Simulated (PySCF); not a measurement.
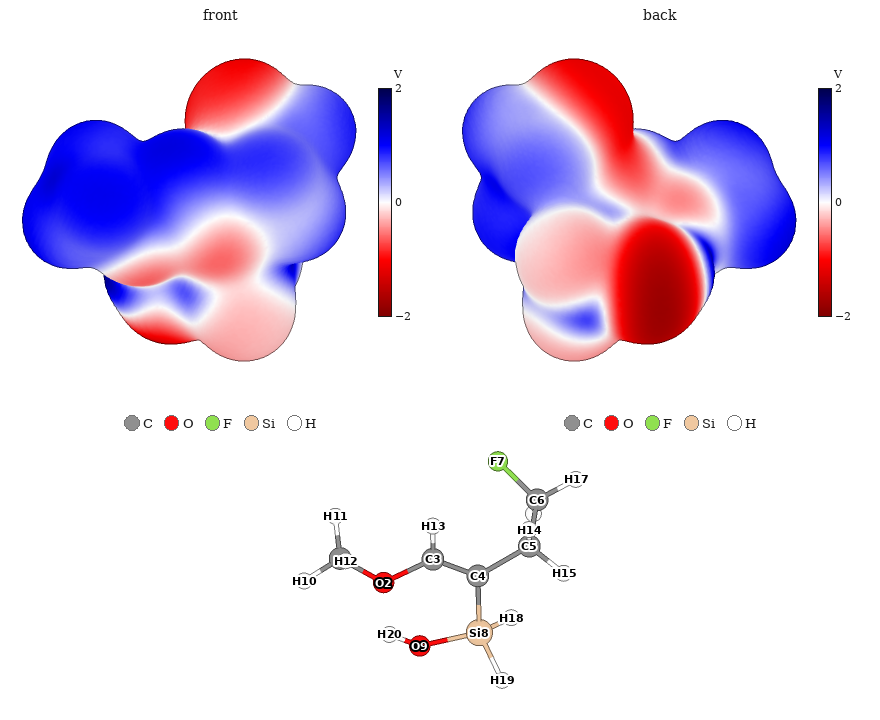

C5H11FO2Si (SMILES CO/C=C(/CCF)[SiH2]O). The molecular electrostatic potential painted on the density surface at 0.002 e/bohr³, seen from the front and from behind; red is negative and blue positive. The bare structure is drawn below in the same view.

Geometry: GFN2-xTB.

Computed with PBE0/pcSseg-1, SCF density, gas phase, non-relativistic (PySCF).

Input file:

```
{"job": {"kind": "nmr", "xc": "PBE0", "basis": "pcSseg-1"}, "charge": 0, "multiplicity": 1}
C      3.009689    -0.083888     0.561812
O      1.722386     0.482094     0.498834
C      0.708536    -0.396816     0.226613
C     -0.559690    -0.017852     0.086451
C     -1.582064    -1.070505    -0.248540
C     -1.722842    -1.219562    -1.760656
F     -0.558655    -1.715907    -2.300554
Si    -1.125438     1.777677     0.209095
O      0.115599     2.808911     0.055671
H      3.698726     0.732836     0.771246
H      3.282397    -0.554605    -0.388163
H      3.077629    -0.828072     1.362321
H      1.012825    -1.436902     0.137727
H     -1.294031    -2.039456     0.166841
H     -2.555639    -0.791452     0.154307
H     -1.902659    -0.252732    -2.239353
H     -2.511961    -1.930910    -2.026694
H     -2.034317     2.114043    -0.887384
H     -1.781274     1.959590     1.510237
H      0.995636     2.474189     0.223130
```

Launched as:

```sh
OMP_NUM_THREADS=1 python probes_run.py task.json out
```

Question: Where is the surface potential most negative and most positive?

Answer: The most negative region (about −1.7 V) lies over O9, the most positive (about +1.5 V) over H20. O9 is a likely acceptor of a hydrogen bond.

Question: How polar is the molecule by this calculation?

Answer: Its dipole moment is 2.89 D.

Cost: the PBE0/pcSseg-1 NMR shielding run behind this (20 atoms in its input) needed 50 s on one thread of Arm Neoverse V1, with a peak memory of 1.1 GiB. The host was shared, so the time is rough.
